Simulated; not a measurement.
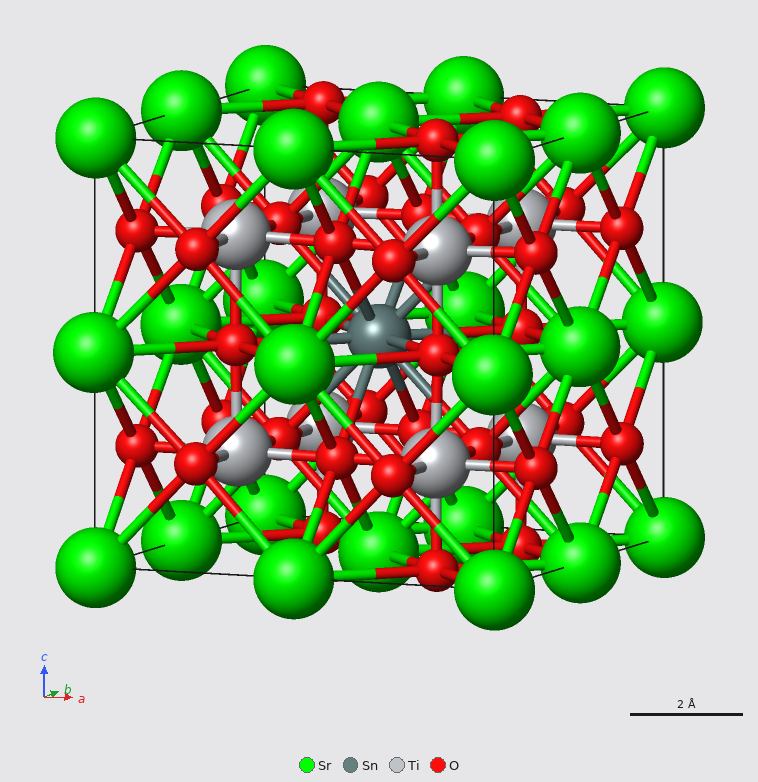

The input geometry (ball-and-stick view of the cell of the calculation, seen slightly off an axis).

Sr7SnTi8O23: geometry relaxation (part 1 of 2)

Sr7SnTi8O23 (defect cell, 39 atoms in the cell), computed with DFT, PBEsol, PAW, plane waves.

Input file:
```yaml
crystal:
  lattice:
    - [7.782821, 0.000000, 0.000000]
    - [0.000000, 7.782821, 0.000000]
    - [0.000000, 0.000000, 7.782821]
  atoms:
    - { symbol: Sr, position: [0.001866, 0.001074, 0.998257] }
    - { symbol: Sr, position: [0.996346, 0.001009, 0.498834] }
    - { symbol: Sr, position: [0.003077, 0.503269, 0.000348] }
    - { symbol: Sr, position: [0.002880, 0.500335, 0.503574] }
    - { symbol: Sr, position: [0.499190, 0.999078, 0.998547] }
    - { symbol: Sr, position: [0.500882, 0.000442, 0.497775] }
    - { symbol: Sr, position: [0.502080, 0.492464, 0.001173] }
    - { symbol: Sn, position: [0.498924, 0.501857, 0.501642] }
    - { symbol: Ti, position: [0.250259, 0.250818, 0.252091] }
    - { symbol: Ti, position: [0.247555, 0.248000, 0.756215] }
    - { symbol: Ti, position: [0.247359, 0.752010, 0.250125] }
    - { symbol: Ti, position: [0.249999, 0.749712, 0.747907] }
    - { symbol: Ti, position: [0.747361, 0.249410, 0.249934] }
    - { symbol: Ti, position: [0.751732, 0.251391, 0.745328] }
    - { symbol: Ti, position: [0.750261, 0.751583, 0.248507] }
    - { symbol: Ti, position: [0.751149, 0.748971, 0.747496] }
    - { symbol: O, position: [0.248010, 0.247429, 0.500149] }
    - { symbol: O, position: [0.253022, 0.750873, 0.001132] }
    - { symbol: O, position: [0.250232, 0.749584, 0.502632] }
    - { symbol: O, position: [0.750721, 0.250783, 0.001092] }
    - { symbol: O, position: [0.753471, 0.250998, 0.502085] }
    - { symbol: O, position: [0.749601, 0.745415, 0.995448] }
    - { symbol: O, position: [0.750129, 0.750683, 0.499124] }
    - { symbol: O, position: [0.999557, 0.249758, 0.251393] }
    - { symbol: O, position: [0.000548, 0.247516, 0.752652] }
    - { symbol: O, position: [0.002997, 0.748388, 0.247299] }
    - { symbol: O, position: [0.001399, 0.749926, 0.748848] }
    - { symbol: O, position: [0.499615, 0.253192, 0.248656] }
    - { symbol: O, position: [0.496149, 0.249977, 0.750569] }
    - { symbol: O, position: [0.494263, 0.750805, 0.250269] }
    - { symbol: O, position: [0.503136, 0.749768, 0.752781] }
    - { symbol: O, position: [0.253560, 0.999621, 0.253082] }
    - { symbol: O, position: [0.255940, 0.000530, 0.752527] }
    - { symbol: O, position: [0.249603, 0.498222, 0.250729] }
    - { symbol: O, position: [0.250595, 0.500961, 0.751494] }
    - { symbol: O, position: [0.748520, 0.995745, 0.252074] }
    - { symbol: O, position: [0.749565, 0.999562, 0.751356] }
    - { symbol: O, position: [0.749240, 0.504882, 0.252187] }
    - { symbol: O, position: [0.748408, 0.500952, 0.750448] }
  symmetry: { detect: false }
kpoints:
  mp_grid: { grid: [1, 1, 1], shift: [0.25, 0.25, 0.25] }
hamiltonian:
  xc: pbesol
scf:
  occupations: { method: fermi_dirac, width: 0.01 }
relax:
  f_tol: 0.03
  max_steps: 80
  escape_saddle: false
  adjacent_minimum: "off"
output:
  forces: true
  eigenvalues: true
  populations: true
```

Machine: 8 threads of AMD EPYC, 14 GiB of memory available, shared host.

Run as:
```bash
dft run in.yaml --threads 8 --pin off --max-ram 13300MiB --runs-dir r --events-out ev --progress --plain
```

What the program printed:
```
Pseudopotentials: kind: paw
Functional definition: PBEsol
  exchange = pbesol_x
  correlation = pbesol_c
Crystal: 39 atoms, lattice volume = 471.423 Å³
Basis set: ecut = 420 eV, 9171 PW (Γ), exchange–correlation on 108×108×108 points (8 copies of the dense FFT grid, shifted against one another)
Bands: 198, of which v1, the nominal top of the filled ones, is band 159 counted from 1 (158 counted from 0)
Symmetry: 1 space group operations
k-points: 1
Non-local potential: Sr, projectors of the file, l = 0: 3, l = 1: 2, l = 2: 2
Non-local potential: Sn, projectors of the file, l = 0: 2, l = 1: 2, l = 2: 2, l = 3: 2
Non-local potential: Ti, projectors of the file, l = 0: 3, l = 1: 2, l = 2: 3, l = 3: 1
Non-local potential: O, projectors of the file, l = 0: 2, l = 1: 2, l = 2: 1
PAW form: soft (Blöchl's): semilocal exchange-correlation on the pseudo side does not see the compensation charge
PAW frozen core: Sr, regenerated for the run's functional, and the local potential with it (the file was generated under x = pbe(κ = 0.804, μ = 0.2195149727645171), c = pbe(β = 0.06672455060314922))
PAW frozen core: Sn, regenerated for the run's functional, and the local potential with it (the file was generated under x = pbe(κ = 0.804, μ = 0.2195149727645171), c = pbe(β = 0.06672455060314922))
PAW frozen core: Ti, regenerated for the run's functional, and the local potential with it (the file was generated under x = pbe(κ = 0.804, μ = 0.2195149727645171), c = pbe(β = 0.06672455060314922))
PAW frozen core: O, regenerated for the run's functional, and the local potential with it (the file was generated under x = pbe(κ = 0.804, μ = 0.2195149727645171), c = pbe(β = 0.06672455060314922))
PAW one-centre angular grid: Sr, 110 points (default); XC on 64 Gauss nodes
PAW one-centre angular grid: Sn, 590 points (default); XC on 64 Gauss nodes
PAW one-centre angular grid: Ti, 590 points (default); XC on 64 Gauss nodes
PAW one-centre angular grid: O, 110 points (default); XC on 64 Gauss nodes
Initial density: superposition of atomic densities (neutral atoms: chi_scale 0, normalization atom), corrected by the library's trained network
Initial wavefunctions: pseudopotential atomic-orbital guess
Functional: x = pbesol(κ = 0.804, μ = 0.12345679012345678), c = pbesol(β = 0.046)
SCF iter   1: F=—  HF=-63146.609877 eV  |F-HF|=—  |Δ(HF+E_count)|=         —  Δρ=1.84e-2  dr2=1.90e0  ethr=1.77e-3  ⟨swp⟩=7.0  Hψ=876  notcnv=0  defer=6
preconditioner: auto → Resta (q_TF=auto, 2.555 Å⁻¹)  ε∞=5.7  [insulator: Δε(μ)=0.648 eV  Ē_g=12.245 eV  σ=0.010 eV  W_gap=1.00  n_scr=146 (ndim 8)  ℏωp=26.5 eV  f_vac=0.000  D(μ)=0.00/eV (n_scr^D=0)  ε∞_Penn≈5.7]
SCF iter   2: F=—  HF=-63146.244047 eV  |F-HF|=—  |Δ(HF+E_count)|=   3.66e-1  Δρ=5.46e-3  dr2=2.89e-1  ethr=5.96e-4  ⟨swp⟩=2.0  Hψ=272  notcnv=0  defer=33
SCF iter   3: F=—  HF=-63146.191007 eV  |F-HF|=—  |Δ(HF+E_count)|=   5.30e-2  Δρ=1.98e-3  dr2=3.03e-2  ethr=9.10e-5  ⟨swp⟩=2.0  Hψ=240  notcnv=0  defer=33
SCF iter   4: F=—  HF=-63146.184621 eV  |F-HF|=—  |Δ(HF+E_count)|=   6.39e-3  Δρ=4.30e-4  dr2=1.33e-3  ethr=9.53e-6  ⟨swp⟩=3.0  Hψ=239  notcnv=0  defer=33
SCF iter   5: F=—  HF=-63146.183834 eV  |F-HF|=—  |Δ(HF+E_count)|=   7.87e-4  Δρ=1.41e-4  dr2=9.87e-5  ethr=4.20e-7  ⟨swp⟩=2.0  Hψ=242  notcnv=0  defer=33
SCF iter   6: F=-63146.183810 eV  HF=-63146.183817 eV  |F-HF|=7.01e-6  |Δ(HF+E_count)|=   1.70e-5  Δρ=4.49e-5  dr2=1.21e-5  ethr=7.08e-9  ⟨swp⟩=15.0  Hψ=1237  notcnv=0
SCF 1 converged in 6 iterations: F = -63146.183810 eV  dr2 = 1.21e-5
  greatest PAW one-centre occupation: 0.999 electrons in one spin orbital (limit 2), on the Ti atom at site 15 (counted from 0), in its partial waves of l = 0
relax step   1: F+E_penalty+E_count = -63146.18380993 eV  Δ(F+E_penalty+E_count) = +0.000e0 eV  max|allowed force component| = 1.440e0 eV/Å  Δτ_max = 0.0000 Å  (6 SCF iters, dr2 threshold 2.25e-5 eV, accepted)
Initial density: handed on by an earlier stage of this run
Initial wavefunctions: those handed on with the density
SCF iter   1: F=—  HF=-63148.115309 eV  |F-HF|=—  |Δ(HF+E_count)|=         —  Δρ=3.17e-2  dr2=1.75e1  ethr=3.10e-3  ⟨swp⟩=5.0  Hψ=419  notcnv=0  defer=30
preconditioner: auto → Resta (q_TF=auto, 2.555 Å⁻¹)  ε∞=5.6  [insulator: Δε(μ)=0.107 eV  Ē_g=12.403 eV  σ=0.010 eV  W_gap=0.99  n_scr=146 (ndim 8)  ℏωp=26.5 eV  f_vac=0.000  D(μ)=1.84/eV (n_scr^D=6)  ε∞_Penn≈5.6]
SCF iter   2: F=—  HF=-63146.615170 eV  |F-HF|=—  |Δ(HF+E_count)|=    1.50e0  Δρ=1.23e-2  dr2=8.44e-1  ethr=3.10e-3  ⟨swp⟩=2.0  Hψ=235  notcnv=0  defer=33
SCF iter   3: F=—  HF=-63146.480899 eV  |F-HF|=—  |Δ(HF+E_count)|=   1.34e-1  Δρ=6.65e-3  dr2=2.77e-1  ethr=2.65e-4  ⟨swp⟩=2.0  Hψ=172  notcnv=0  defer=33
SCF iter   4: F=—  HF=-63146.420245 eV  |F-HF|=—  |Δ(HF+E_count)|=   6.07e-2  Δρ=1.64e-3  dr2=2.63e-2  ethr=8.71e-5  ⟨swp⟩=3.0  Hψ=336  notcnv=0  defer=33
SCF iter   5: F=—  HF=-63146.418229 eV  |F-HF|=—  |Δ(HF+E_count)|=   2.02e-3  Δρ=1.25e-3  dr2=1.42e-2  ethr=8.25e-6  ⟨swp⟩=5.0  Hψ=253  notcnv=0  defer=28
SCF iter   6: F=—  HF=-63146.417138 eV  |F-HF|=—  |Δ(HF+E_count)|=   1.09e-3  Δρ=4.20e-4  dr2=1.54e-3  ethr=4.48e-6  ⟨swp⟩=2.0  Hψ=182  notcnv=0  defer=28
SCF iter   7: F=—  HF=-63146.417022 eV  |F-HF|=—  |Δ(HF+E_count)|=   1.15e-4  Δρ=1.26e-4  dr2=1.29e-4  ethr=4.84e-7  ⟨swp⟩=1.0  Hψ=198  notcnv=0  defer=28
SCF iter   8: F=-63146.417012 eV  HF=-63146.417013 eV  |F-HF|=1.60e-6  |Δ(HF+E_count)|=   8.98e-6  Δρ=2.76e-5  dr2=3.54e-6  ethr=3.14e-8  ⟨swp⟩=15.0  Hψ=929  notcnv=0
SCF 2 converged in 8 iterations: F = -63146.417012 eV  dr2 = 3.54e-6
relax step   2: F+E_penalty+E_count = -63146.41701188 eV  Δ(F+E_penalty+E_count) = -2.332e-1 eV  max|allowed force component| = 1.130e0 eV/Å  Δτ_max = 0.1950 Å  (8 SCF iters, dr2 threshold 1.00e-4 eV, accepted)
iter 1 solved again at ethr=5.04e-4 eV; its pass at ethr=3.10e-3 eV (dr2=1.60e0 eV) is discarded
SCF iter   1: F=—  HF=-63146.891897 eV  |F-HF|=—  |Δ(HF+E_count)|=         —  Δρ=1.55e-2  dr2=1.60e0  ethr=5.04e-4  ⟨swp⟩=2.0  Hψ=762  notcnv=0  defer=29
preconditioner: auto → Resta (q_TF=auto, 2.555 Å⁻¹)  ε∞=5.5  [insulator: Δε(μ)=0.375 eV  Ē_g=12.428 eV  σ=0.010 eV  W_gap=1.00  n_scr=146 (ndim 8)  ℏωp=26.5 eV  f_vac=0.000  D(μ)=0.00/eV (n_scr^D=0)  ε∞_Penn≈5.5]
relax step   3: F+E_penalty+E_count = -63146.54054776 eV  Δ(F+E_penalty+E_count) = -1.235e-1 eV  max|allowed force component| = 1.094e0 eV/Å  Δτ_max = 0.1732 Å  (6 SCF iters, dr2 threshold 7.98e-5 eV, accepted)
preconditioner: auto → Resta (q_TF=auto, 2.555 Å⁻¹)  ε∞=5.5  [insulator: Δε(μ)=0.213 eV  Ē_g=12.440 eV  σ=0.010 eV  W_gap=1.00  n_scr=146 (ndim 8)  ℏωp=26.5 eV  f_vac=0.000  D(μ)=0.01/eV (n_scr^D=0)  ε∞_Penn≈5.5]
relax step   4: F+E_penalty+E_count = -63146.75254661 eV  Δ(F+E_penalty+E_count) = -2.120e-1 eV  max|allowed force component| = 2.539e-1 eV/Å  Δτ_max = 0.0964 Å  (6 SCF iters, dr2 threshold 1.00e-4 eV, accepted)
preconditioner: auto → Resta (q_TF=auto, 2.555 Å⁻¹)  ε∞=5.5  [insulator: Δε(μ)=0.193 eV  Ē_g=12.426 eV  σ=0.010 eV  W_gap=1.00  n_scr=146 (ndim 8)  ℏωp=26.5 eV  f_vac=0.000  D(μ)=0.03/eV (n_scr^D=0)  ε∞_Penn≈5.5]
relax step   5: F+E_penalty+E_count = -63146.79100345 eV  Δ(F+E_penalty+E_count) = -3.846e-2 eV  max|allowed force component| = 2.240e-1 eV/Å  Δτ_max = 0.0556 Å  (6 SCF iters, dr2 threshold 4.03e-6 eV, accepted)
preconditioner: auto → Resta (q_TF=auto, 2.555 Å⁻¹)  ε∞=5.5  [insulator: Δε(μ)=0.125 eV  Ē_g=12.472 eV  σ=0.010 eV  W_gap=1.00  n_scr=146 (ndim 8)  ℏωp=26.5 eV  f_vac=0.000  D(μ)=0.80/eV (n_scr^D=0)  ε∞_Penn≈5.5]
relax step   6: F+E_penalty+E_count = -63146.86073660 eV  Δ(F+E_penalty+E_count) = -6.973e-2 eV  max|allowed force component| = 3.760e-1 eV/Å  Δτ_max = 0.1954 Å  (7 SCF iters, dr2 threshold 3.14e-6 eV, accepted)
preconditioner: auto → Resta (q_TF=auto, 2.555 Å⁻¹)  ε∞=5.5  [insulator: Δε(μ)=0.143 eV  Ē_g=12.472 eV  σ=0.010 eV  W_gap=1.00  n_scr=146 (ndim 8)  ℏωp=26.5 eV  f_vac=0.000  D(μ)=0.31/eV (n_scr^D=0)  ε∞_Penn≈5.5]
relax step   7: F+E_penalty+E_count = -63146.88722192 eV  Δ(F+E_penalty+E_count) = -2.649e-2 eV  max|allowed force component| = 2.196e-1 eV/Å  Δτ_max = 0.0299 Å  (6 SCF iters, dr2 threshold 1.00e-4 eV, accepted)
preconditioner: auto → Resta (q_TF=auto, 2.555 Å⁻¹)  ε∞=5.5  [insulator: Δε(μ)=0.163 eV  Ē_g=12.472 eV  σ=0.010 eV  W_gap=1.00  n_scr=146 (ndim 8)  ℏωp=26.5 eV  f_vac=0.000  D(μ)=0.12/eV (n_scr^D=0)  ε∞_Penn≈5.5]
relax step   8: F+E_penalty+E_count = -63146.91181440 eV  Δ(F+E_penalty+E_count) = -2.459e-2 eV  max|allowed force component| = 2.076e-1 eV/Å  Δτ_max = 0.0222 Å  (6 SCF iters, dr2 threshold 1.64e-5 eV, accepted)
preconditioner: auto → Resta (q_TF=auto, 2.555 Å⁻¹)  ε∞=5.5  [insulator: Δε(μ)=0.167 eV  Ē_g=12.476 eV  σ=0.010 eV  W_gap=1.00  n_scr=146 (ndim 8)  ℏωp=26.5 eV  f_vac=0.000  D(μ)=0.10/eV (n_scr^D=0)  ε∞_Penn≈5.5]
relax step   9: F+E_penalty+E_count = -63146.93285564 eV  Δ(F+E_penalty+E_count) = -2.104e-2 eV  max|allowed force component| = 2.431e-1 eV/Å  Δτ_max = 0.0316 Å  (6 SCF iters, dr2 threshold 1.47e-5 eV, accepted)
preconditioner: auto → Resta (q_TF=auto, 2.555 Å⁻¹)  ε∞=5.5  [insulator: Δε(μ)=0.082 eV  Ē_g=12.498 eV  σ=0.010 eV  W_gap=0.97  n_scr=146 (ndim 8)  ℏωp=26.5 eV  f_vac=0.000  D(μ)=6.53/eV (n_scr^D=26)  ε∞_Penn≈5.5]
relax step  10: F+E_penalty+E_count = -63146.93367654 eV  Δ(F+E_penalty+E_count) = -8.209e-4 eV  max|allowed force component| = 2.939e-1 eV/Å  Δτ_max = 0.0821 Å  (6 SCF iters, dr2 threshold 5.28e-5 eV, accepted)
preconditioner: auto → Resta (q_TF=auto, 2.555 Å⁻¹)  ε∞=5.5  [insulator: Δε(μ)=0.236 eV  Ē_g=12.500 eV  σ=0.010 eV  W_gap=1.00  n_scr=146 (ndim 8)  ℏωp=26.5 eV  f_vac=0.000  D(μ)=0.00/eV (n_scr^D=0)  ε∞_Penn≈5.5]
relax step  11: F+E_penalty+E_count = -63146.97527112 eV  Δ(F+E_penalty+E_count) = -4.159e-2 eV  max|allowed force component| = 1.485e-1 eV/Å  Δτ_max = 0.0593 Å  (6 SCF iters, dr2 threshold 8.63e-5 eV, accepted)
preconditioner: auto → Resta (q_TF=auto, 2.555 Å⁻¹)  ε∞=5.5  [insulator: Δε(μ)=0.161 eV  Ē_g=12.499 eV  σ=0.010 eV  W_gap=1.00  n_scr=146 (ndim 8)  ℏωp=26.5 eV  f_vac=0.000  D(μ)=0.13/eV (n_scr^D=0)  ε∞_Penn≈5.5]
relax step  12: F+E_penalty+E_count = -63147.00485811 eV  Δ(F+E_penalty+E_count) = -2.959e-2 eV  max|allowed force component| = 1.270e-1 eV/Å  Δτ_max = 0.1087 Å  (6 SCF iters, dr2 threshold 5.63e-6 eV, accepted)
preconditioner: auto → Resta (q_TF=auto, 2.555 Å⁻¹)  ε∞=5.5  [insulator: Δε(μ)=0.395 eV  Ē_g=12.494 eV  σ=0.010 eV  W_gap=1.00  n_scr=146 (ndim 8)  ℏωp=26.5 eV  f_vac=0.000  D(μ)=0.00/eV (n_scr^D=0)  ε∞_Penn≈5.5]
relax step  13: F+E_penalty+E_count = -63146.99232916 eV  Δ(F+E_penalty+E_count) = +1.253e-2 eV  max|allowed force component| = 2.983e-1 eV/Å  Δτ_max = 0.1762 Å  (6 SCF iters, dr2 threshold 4.12e-6 eV, rejected (line search))
preconditioner: auto → Resta (q_TF=auto, 2.555 Å⁻¹)  ε∞=5.5  [insulator: Δε(μ)=0.109 eV  Ē_g=12.486 eV  σ=0.010 eV  W_gap=0.99  n_scr=146 (ndim 8)  ℏωp=26.5 eV  f_vac=0.000  D(μ)=1.69/eV (n_scr^D=0)  ε∞_Penn≈5.5]
relax step  14: F+E_penalty+E_count = -63147.03632395 eV  Δ(F+E_penalty+E_count) = -3.147e-2 eV  max|allowed force component| = 9.194e-2 eV/Å  Δτ_max = 0.0840 Å  (8 SCF iters, accepted)
preconditioner: auto → Resta (q_TF=auto, 2.555 Å⁻¹)  ε∞=5.5  [insulator: Δε(μ)=0.334 eV  Ē_g=12.480 eV  σ=0.010 eV  W_gap=1.00  n_scr=146 (ndim 8)  ℏωp=26.5 eV  f_vac=0.000  D(μ)=0.00/eV (n_scr^D=0)  ε∞_Penn≈5.5]
relax step  15: F+E_penalty+E_count = -63147.06037017 eV  Δ(F+E_penalty+E_count) = -2.405e-2 eV  max|allowed force component| = 2.149e-1 eV/Å  Δτ_max = 0.1000 Å  (6 SCF iters, dr2 threshold 4.43e-6 eV, accepted)
preconditioner: auto → Resta (q_TF=auto, 2.555 Å⁻¹)  ε∞=5.5  [insulator: Δε(μ)=0.144 eV  Ē_g=12.472 eV  σ=0.010 eV  W_gap=1.00  n_scr=146 (ndim 8)  ℏωp=26.5 eV  f_vac=0.000  D(μ)=0.34/eV (n_scr^D=0)  ε∞_Penn≈5.5]
relax step  16: F+E_penalty+E_count = -63147.06513447 eV  Δ(F+E_penalty+E_count) = -4.764e-3 eV  max|allowed force component| = 1.821e-1 eV/Å  Δτ_max = 0.0590 Å  (6 SCF iters, dr2 threshold 2.42e-5 eV, accepted)
preconditioner: auto → Resta (q_TF=auto, 2.555 Å⁻¹)  ε∞=5.5  [insulator: Δε(μ)=0.232 eV  Ē_g=12.472 eV  σ=0.010 eV  W_gap=1.00  n_scr=146 (ndim 8)  ℏωp=26.5 eV  f_vac=0.000  D(μ)=0.00/eV (n_scr^D=0)  ε∞_Penn≈5.5]
relax step  17: F+E_penalty+E_count = -63146.99886400 eV  Δ(F+E_penalty+E_count) = +6.627e-2 eV  max|allowed force component| = 4.756e-1 eV/Å  Δτ_max = 0.1015 Å  (6 SCF iters, dr2 threshold 2.38e-5 eV, rejected (line search))
preconditioner: auto → Resta (q_TF=auto, 2.555 Å⁻¹)  ε∞=5.5  [insulator: Δε(μ)=0.176 eV  Ē_g=12.458 eV  σ=0.010 eV  W_gap=1.00  n_scr=146 (ndim 8)  ℏωp=26.5 eV  f_vac=0.000  D(μ)=0.06/eV (n_scr^D=0)  ε∞_Penn≈5.5]
relax step  18: F+E_penalty+E_count = -63147.07567885 eV  Δ(F+E_penalty+E_count) = -1.054e-2 eV  max|allowed force component| = 1.048e-1 eV/Å  Δτ_max = 0.0279 Å  (8 SCF iters, accepted)
preconditioner: auto → Resta (q_TF=auto, 2.555 Å⁻¹)  ε∞=5.5  [insulator: Δε(μ)=0.203 eV  Ē_g=12.450 eV  σ=0.010 eV  W_gap=1.00  n_scr=146 (ndim 8)  ℏωp=26.5 eV  f_vac=0.000  D(μ)=0.02/eV (n_scr^D=0)  ε∞_Penn≈5.5]
relax step  19: F+E_penalty+E_count = -63147.07134246 eV  Δ(F+E_penalty+E_count) = +4.336e-3 eV  max|allowed force component| = 1.149e-1 eV/Å  Δτ_max = 0.0384 Å  (6 SCF iters, dr2 threshold 3.63e-6 eV, rejected (line search))
SCF 20 converged in 7 iterations: F = -63147.077338 eV  dr2 = 1.93e-8
relax step  20: F+E_penalty+E_count = -63147.07733827 eV  Δ(F+E_penalty+E_count) = -1.659e-3 eV  max|allowed force component| = 1.183e-1 eV/Å  Δτ_max = 0.0181 Å  (7 SCF iters, accepted)
```

The PBEsol relaxation behind this (39 atoms in its input) needed 30 s (wall time) on 8 threads of AMD EPYC 9R45. The machine was shared, so the time is rough. The program was a development build.
